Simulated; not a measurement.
# Geometry relaxation, with input and output: CH9NSi2 (part 2 of 2)

The same run, continued: CH9NSi2; RKS PBE0-D4/def2-TZVP. The geometry is a transition state displaced along its imaginary mode. The reaction was set up to form N2–H4 and to break Si1–N2 and Si1–H4 (atoms counted from 1 in the order of the input); sticks are drawn by distance alone.

Geometry of the input (Å):
```
Si -0.0313  -0.0556  1.2821
N  -0.5427  1.2742  0.2023
C  0.2141  1.4604  -0.9877
H  0.6256  1.2687  1.5324
H  -1.1894  -0.3157  2.2121
Si 0.2323  -2.1125  0.0747
H  -1.4612  1.6598  0.2469
H  1.2804  1.2271  -0.8073
H  -0.1244  0.7853  -1.7858
H  0.1674  2.4920  -1.3466
H  0.5903  -3.2437  0.9657
H  -1.0438  -2.4679  -0.6256
H  1.2828  -1.9720  -0.9633
```

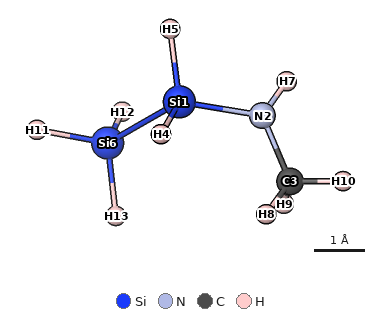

*The geometry at step 10 of the log (ball-and-stick view, seen at a tilt; atoms are numbered from 1 in the order of the input).*

## Trajectory as extended XYZ, continued
```
13
Properties=species:S:1:pos:R:3:forces:R:3 step=4 energy=-18420.60961
Si   -0.1385    0.0519    1.2220    0.6023   0.5038   0.2806
N    -0.6674    1.2334    0.1084   -1.7609   0.5474  -0.1022
C     0.1770    1.4611   -1.0346   -0.0450   0.0747  -0.2070
H     0.9868    0.9225    1.8186   -0.0751  -1.2589   0.1270
H    -1.1749   -0.2682    2.2417   -0.0319   0.1644   0.0375
Si    0.2625   -2.0435    0.1054   -0.0368   0.1902   0.0989
H    -1.6191    1.6540    0.1158    1.3784  -0.6962  -0.2809
H     1.2272    1.2436   -0.7813   -0.1899   0.0401   0.0502
H    -0.0840    0.8121   -1.8795    0.0614   0.0889  -0.1589
H     0.1524    2.5025   -1.3654   -0.0561   0.0162  -0.0253
H     0.6005   -3.2012    0.9856    0.0349   0.1528   0.0602
H    -1.0225   -2.4036   -0.5781    0.0745   0.1299   0.0948
H     1.3001   -1.9647   -0.9588    0.0442   0.0467   0.0252
13
Properties=species:S:1:pos:R:3:forces:R:3 step=5 energy=-18420.82451
Si   -0.1356    0.0248    1.1883    0.3532   0.3264   0.2258
N    -0.6963    1.1893    0.0703   -0.8298   0.3292  -0.2767
C     0.1734    1.5203   -1.0331    0.0348   0.1604  -0.1676
H     1.0727    0.7596    1.7410   -0.0764  -0.7439   0.0771
H    -1.1359   -0.2070    2.2678   -0.0266   0.0840  -0.0223
Si    0.2318   -2.0761    0.1345    0.0374   0.1398   0.0444
H    -1.6448    1.5584    0.0008    0.6153  -0.4544   0.0680
H     1.2240    1.3467   -0.7416   -0.2669   0.0391  -0.1085
H    -0.0291    0.9222   -1.9380    0.1083   0.1395   0.1017
H     0.0865    2.5844   -1.2892    0.0560  -0.1368  -0.0467
H     0.6200   -3.1819    1.0596   -0.1634   0.0613   0.0313
H    -1.0637   -2.3884   -0.5569    0.1584  -0.0629   0.1364
H     1.2971   -2.0523   -0.9036   -0.0005   0.1185  -0.0627
13
Properties=species:S:1:pos:R:3:forces:R:3 step=6 energy=-18420.96009
Si   -0.1246    0.0241    1.1719    0.0777  -0.0100   0.0934
N    -0.6951    1.1745    0.0384   -0.1013   0.1475   0.0886
C     0.1692    1.5825   -1.0394    0.0429  -0.0384  -0.2159
H     1.1565    0.5785    1.7272   -0.1243  -0.2040   0.0199
H    -1.1365   -0.1450    2.2532    0.0202   0.0606  -0.0154
Si    0.2195   -2.0778    0.1628   -0.0507   0.0550  -0.0059
H    -1.6669    1.4138   -0.0714    0.0732  -0.1207   0.0317
H     1.2094    1.3999   -0.7468   -0.0260   0.0546  -0.0774
H    -0.0091    1.0253   -1.9716    0.0447   0.0857   0.0375
H     0.0793    2.6517   -1.2530   -0.0111   0.0081  -0.0069
H     0.5964   -3.1522    1.1214   -0.0172  -0.0153   0.0281
H    -1.0678   -2.4466   -0.5006    0.0624  -0.0510   0.0347
H     1.2698   -2.0289   -0.8921    0.0094   0.0279  -0.0123
13
Properties=species:S:1:pos:R:3:forces:R:3 step=7 energy=-18420.98275
Si   -0.1270    0.0116    1.1614    0.1257  -0.1450   0.2673
N    -0.6438    1.2318    0.0754    0.0440   0.0662  -0.4131
C     0.1741    1.6408   -1.0475    0.2437   0.3251   0.0479
H     1.1658    0.4487    1.7664   -0.0202  -0.0107  -0.0299
H    -1.1522   -0.0930    2.2330   -0.0399  -0.0265   0.0129
Si    0.1946   -2.1023    0.1838   -0.0421  -0.0081  -0.0596
H    -1.6187    1.2723   -0.1614   -0.2676  -0.0137   0.1722
H     1.2314    1.4836   -0.8123   -0.0325  -0.0073  -0.0163
H    -0.0347    1.1139   -1.9852   -0.0457  -0.1202   0.0365
H     0.0527    2.7140   -1.2350    0.0176  -0.0393  -0.0393
H     0.6114   -3.1461    1.1612    0.0107   0.0167   0.0192
H    -1.0808   -2.5429   -0.4503    0.0044  -0.0301  -0.0076
H     1.2272   -2.0325   -0.8896    0.0018  -0.0071   0.0098
13
Properties=species:S:1:pos:R:3:forces:R:3 step=8 energy=-18420.99811
Si   -0.1188   -0.0021    1.1755    0.0607   0.0090  -0.0265
N    -0.6007    1.2325    0.0792   -0.1157   0.0268   0.0889
C     0.1841    1.6403   -1.0620    0.0886   0.0943  -0.0439
H     1.1739    0.3999    1.8012   -0.0029  -0.0214   0.0271
H    -1.1829   -0.0977    2.2107    0.0054   0.0017   0.0217
Si    0.1791   -2.1039    0.1658   -0.0228  -0.0335   0.0074
H    -1.5910    1.3648   -0.0455   -0.0358   0.0085  -0.0146
H     1.2473    1.6424   -0.7916   -0.1109   0.0618  -0.0428
H     0.0731    0.9792   -1.9317   -0.0029   0.0251  -0.0342
H    -0.0861    2.6604   -1.3686    0.1125  -0.1654   0.0330
H     0.5998   -3.1514    1.1405   -0.0075   0.0187  -0.0132
H    -1.0958   -2.5410   -0.4741    0.0275  -0.0146   0.0065
H     1.2181   -2.0236   -0.8994    0.0038  -0.0110  -0.0095
13
Properties=species:S:1:pos:R:3:forces:R:3 step=9 energy=-18421.00166
Si   -0.1203    0.0005    1.1638   -0.0131  -0.0037  -0.0253
N    -0.6157    1.2438    0.0780    0.0081  -0.0160   0.0506
C     0.1856    1.6534   -1.0548    0.0194  -0.0267  -0.0362
H     1.1777    0.3952    1.7833   -0.0036   0.0019  -0.0049
H    -1.1685   -0.0993    2.2160    0.0034  -0.0010   0.0022
Si    0.1734   -2.1133    0.1654   -0.0029   0.0267  -0.0007
H    -1.6067    1.3506   -0.0696   -0.0066   0.0092  -0.0072
H     1.2427    1.6519   -0.7760    0.0025  -0.0052   0.0120
H     0.0783    1.0027   -1.9332    0.0037   0.0019  -0.0021
H    -0.0610    2.6735   -1.3592   -0.0164   0.0244   0.0058
H     0.6079   -3.1393    1.1549    0.0026   0.0035   0.0014
H    -1.0980   -2.5764   -0.4598    0.0005  -0.0054   0.0039
H     1.2046   -2.0435   -0.9088    0.0024  -0.0098   0.0006
13
Properties=species:S:1:pos:R:3:forces:R:3 step=10 energy=-18421.00204
Si   -0.1233   -0.0017    1.1572   -0.0036   0.0091  -0.0144
N    -0.6175    1.2458    0.0765   -0.0107  -0.0079   0.0113
C     0.1870    1.6587   -1.0538    0.0022  -0.0006  -0.0069
H     1.1759    0.3918    1.7746    0.0006   0.0014  -0.0018
H    -1.1679   -0.1038    2.2126   -0.0015  -0.0016   0.0004
Si    0.1728   -2.1161    0.1645   -0.0033   0.0015   0.0015
H    -1.6081    1.3565   -0.0734    0.0111  -0.0001   0.0034
H     1.2432    1.6525   -0.7713    0.0008   0.0014   0.0006
H     0.0797    1.0130   -1.9359    0.0012   0.0044   0.0014
H    -0.0581    2.6822   -1.3514    0.0014  -0.0058   0.0033
H     0.6143   -3.1300    1.1635    0.0022   0.0008   0.0018
H    -1.0989   -2.5919   -0.4502   -0.0009  -0.0025   0.0000
H     1.2011   -2.0571   -0.9130    0.0006  -0.0001  -0.0006
13
Properties=species:S:1:pos:R:3:forces:R:3 step=11 energy=-18421.00209
Si   -0.1248   -0.0032    1.1511   -0.0117   0.0026   0.0042
N    -0.6192    1.2469    0.0745    0.0042  -0.0060  -0.0114
C     0.1884    1.6636   -1.0528   -0.0074   0.0079   0.0103
H     1.1756    0.3902    1.7660    0.0003  -0.0016  -0.0004
H    -1.1678   -0.1091    2.2079   -0.0012   0.0068   0.0034
Si    0.1704   -2.1205    0.1659    0.0073   0.0021  -0.0048
H    -1.6091    1.3601   -0.0768    0.0018  -0.0030   0.0044
H     1.2439    1.6529   -0.7680    0.0015   0.0026  -0.0029
H     0.0808    1.0234   -1.9387   -0.0005   0.0010   0.0006
H    -0.0540    2.6896   -1.3443    0.0056  -0.0078  -0.0007
H     0.6208   -3.1246    1.1710    0.0000   0.0003  -0.0011
H    -1.1007   -2.6072   -0.4415    0.0006   0.0005   0.0016
H     1.1958   -2.0623   -0.9144   -0.0006  -0.0056  -0.0033
13
Properties=species:S:1:pos:R:3:forces:R:3 step=12 energy=-18421.00209
Si   -0.1277   -0.0039    1.1498    0.0043   0.0090  -0.0016
N    -0.6213    1.2461    0.0730    0.0478  -0.0066  -0.0070
C     0.1892    1.6651   -1.0514   -0.0093  -0.0022   0.0126
H     1.1745    0.3884    1.7617   -0.0007   0.0018   0.0033
H    -1.1690   -0.1059    2.2088    0.0005  -0.0033  -0.0019
Si    0.1712   -2.1212    0.1649   -0.0065  -0.0071   0.0021
H    -1.6100    1.3606   -0.0789   -0.0373   0.0029  -0.0044
H     1.2441    1.6539   -0.7642    0.0016  -0.0006  -0.0010
H     0.0836    1.0268   -1.9388    0.0003  -0.0005   0.0006
H    -0.0517    2.6913   -1.3415   -0.0005   0.0045  -0.0027
H     0.6260   -3.1209    1.1725   -0.0001  -0.0012  -0.0020
H    -1.1013   -2.6121   -0.4363    0.0009  -0.0018   0.0007
H     1.1926   -2.0683   -0.9196   -0.0010   0.0049   0.0013
13
Properties=species:S:1:pos:R:3:forces:R:3 step=13 energy=-18421.00217
Si   -0.1270   -0.0041    1.1501   -0.0036   0.0004  -0.0009
N    -0.6201    1.2436    0.0707   -0.0010   0.0007   0.0027
C     0.1904    1.6664   -1.0515    0.0034   0.0007  -0.0035
H     1.1738    0.3895    1.7643    0.0000   0.0007   0.0003
H    -1.1704   -0.1052    2.2071    0.0008  -0.0006  -0.0001
Si    0.1698   -2.1226    0.1666    0.0005   0.0015   0.0012
H    -1.6098    1.3568   -0.0819    0.0008  -0.0009   0.0011
H     1.2453    1.6560   -0.7637   -0.0017   0.0006  -0.0003
H     0.0866    1.0296   -1.9402    0.0008   0.0004  -0.0014
H    -0.0517    2.6929   -1.3403    0.0002  -0.0013   0.0013
H     0.6309   -3.1228    1.1706    0.0005  -0.0016   0.0000
H    -1.1042   -2.6151   -0.4300   -0.0005  -0.0004   0.0006
H     1.1865   -2.0650   -0.9220   -0.0001  -0.0001  -0.0009
13
Properties=species:S:1:pos:R:3:forces:R:3 step=14 energy=-18421.00217
Si   -0.1275   -0.0043    1.1494   -0.0016  -0.0013   0.0028
N    -0.6203    1.2430    0.0696   -0.0051   0.0011   0.0005
C     0.1912    1.6674   -1.0513    0.0032   0.0011  -0.0034
H     1.1729    0.3899    1.7639    0.0001   0.0003  -0.0002
H    -1.1711   -0.1055    2.2063    0.0003   0.0002  -0.0003
Si    0.1695   -2.1235    0.1674    0.0003   0.0001  -0.0013
H    -1.6099    1.3561   -0.0838    0.0042  -0.0013   0.0011
H     1.2457    1.6570   -0.7625   -0.0014   0.0002   0.0000
H     0.0885    1.0319   -1.9410    0.0003   0.0002  -0.0004
H    -0.0508    2.6943   -1.3389    0.0000  -0.0013   0.0011
H     0.6343   -3.1233    1.1702    0.0004   0.0006   0.0008
H    -1.1055   -2.6178   -0.4254   -0.0005   0.0000   0.0001
H     1.1831   -2.0654   -0.9241   -0.0002   0.0000  -0.0007
13
Properties=species:S:1:pos:R:3:forces:R:3 step=15 energy=-18421.00218
Si   -0.1282   -0.0046    1.1489   -0.0003  -0.0024   0.0021
N    -0.6206    1.2421    0.0683   -0.0050   0.0027  -0.0007
C     0.1922    1.6684   -1.0509    0.0019   0.0005  -0.0022
H     1.1720    0.3905    1.7635    0.0001  -0.0007  -0.0004
H    -1.1719   -0.1057    2.2055    0.0000   0.0005  -0.0003
Si    0.1690   -2.1243    0.1677    0.0007   0.0002  -0.0003
H    -1.6101    1.3548   -0.0860    0.0041  -0.0009   0.0003
H     1.2464    1.6581   -0.7607   -0.0007  -0.0004   0.0004
H     0.0911    1.0342   -1.9417    0.0000  -0.0002   0.0006
H    -0.0498    2.6956   -1.3373   -0.0006  -0.0001   0.0004
H     0.6386   -3.1223    1.1702    0.0002   0.0006  -0.0005
H    -1.1074   -2.6212   -0.4202    0.0002   0.0005   0.0003
H     1.1787   -2.0657   -0.9274   -0.0005  -0.0002   0.0004
13
Properties=species:S:1:pos:R:3:forces:R:3 step=16 energy=-18421.00218
Si   -0.1286   -0.0047    1.1488    0.0010  -0.0026   0.0011
N    -0.6207    1.2419    0.0680   -0.0012   0.0020  -0.0001
C     0.1927    1.6685   -1.0507    0.0009  -0.0004  -0.0013
H     1.1716    0.3903    1.7634   -0.0003   0.0001   0.0000
H    -1.1725   -0.1055    2.2054    0.0001   0.0004  -0.0002
Si    0.1688   -2.1244    0.1679   -0.0002   0.0003  -0.0002
H    -1.6101    1.3544   -0.0868    0.0008  -0.0003  -0.0004
H     1.2466    1.6584   -0.7599   -0.0001  -0.0005   0.0004
H     0.0922    1.0344   -1.9417   -0.0001  -0.0002   0.0008
H    -0.0494    2.6957   -1.3370   -0.0007   0.0006   0.0000
H     0.6406   -3.1220    1.1697   -0.0001   0.0007  -0.0006
H    -1.1081   -2.6220   -0.4183    0.0006  -0.0001   0.0002
H     1.1770   -2.0652   -0.9287   -0.0006  -0.0001   0.0005
```

## Key numbers

```json
{"quantity": "outcome", "value": "converged"}
{"quantity": "total energy", "value": "−18421.0022 eV"}
{"quantity": "mean-field energy", "value": "−18420.7739 eV"}
{"quantity": "dispersion energy", "value": "−0.2283 eV"}
{"quantity": "SCF solution under orbital rotations", "value": "stable"}
{"quantity": "largest force (length of the vector) at the end", "value": "0.003 eV/Å"}
{"quantity": "dipole moment", "value": "1.39 D"}
{"quantity": "hardware", "value": "4 threads of Intel Xeon @ 2.50GHz, 180 GiB of memory available, shared host"}
{"quantity": "wall time", "value": "89 s (CPU time 5.2 min)"}
{"quantity": "peak memory", "value": "0.5 GiB"}
```
